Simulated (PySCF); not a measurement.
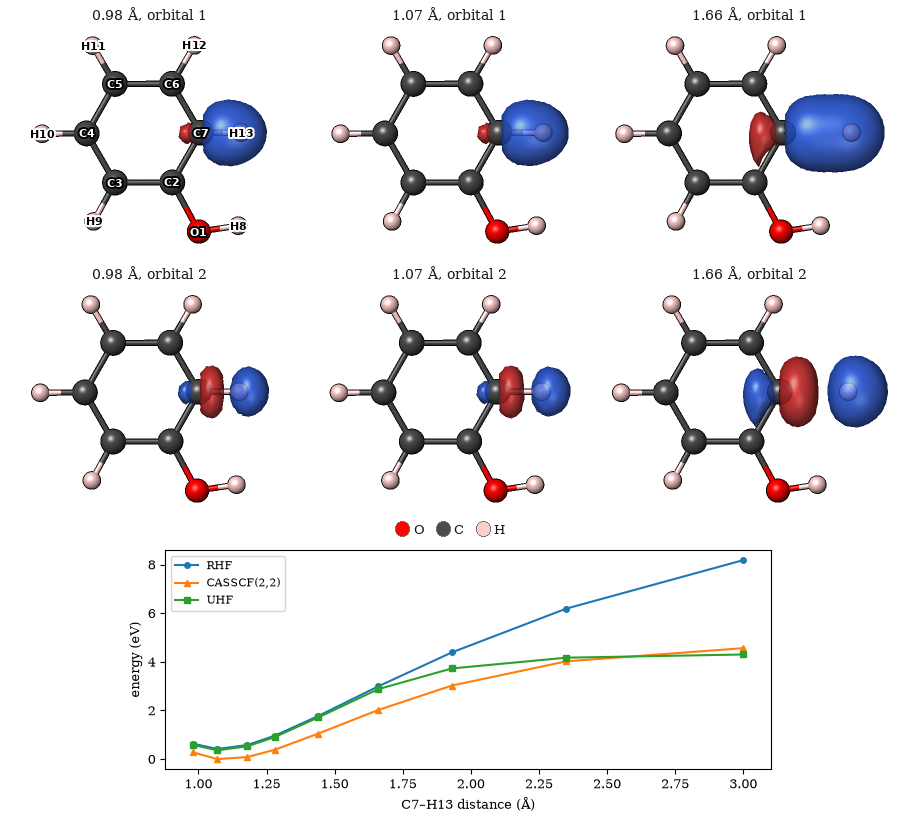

Figure. C₆H₆O, SMILES `Oc1ccccc1`. Rigid stretch of the C7–H13 bond. The two CASSCF(2,2) natural orbitals nearest half filling (orbital 1 the more occupied). Below: energies along the scan, from the lowest point of the three curves.

Method: 6-31G* basis; geometry: GFN2-xTB; program: PySCF. No frequency check shows the geometry to be a minimum.

How do the occupations change along the stretch?

0.98 Å: 1.99 and 0.01; 1.07 Å: 1.98 and 0.02; 1.66 Å: 1.91 and 0.09. At the longest distance computed (3.00 Å) they are 1.29 and 0.71, and the effective number of unpaired electrons is 1.7.

UHF's ⟨S²⟩ passes 1 along the scan (up to 1.57), so it also polarises electrons outside the stretched bond; its energy lowering isn't due to that bond alone.

UHF already breaks spin symmetry near equilibrium here (⟨S²⟩ = 0.36 at 1.07 Å), for reasons apart from this bond.

How much energy does the stretch cost?

By CASSCF, 4.6 eV from the lowest point of the scan (1.07 Å) to 3.00 Å; RHF gives 7.8 eV from its own lowest point. The fragments aren't relaxed and dynamic correlation is missing, so this isn't a bond dissociation energy.

Time and hardware: the PySCF run behind this (13 atoms in its input) took 13 min of wall time on one thread of Arm Neoverse V1. The host was shared with other jobs.
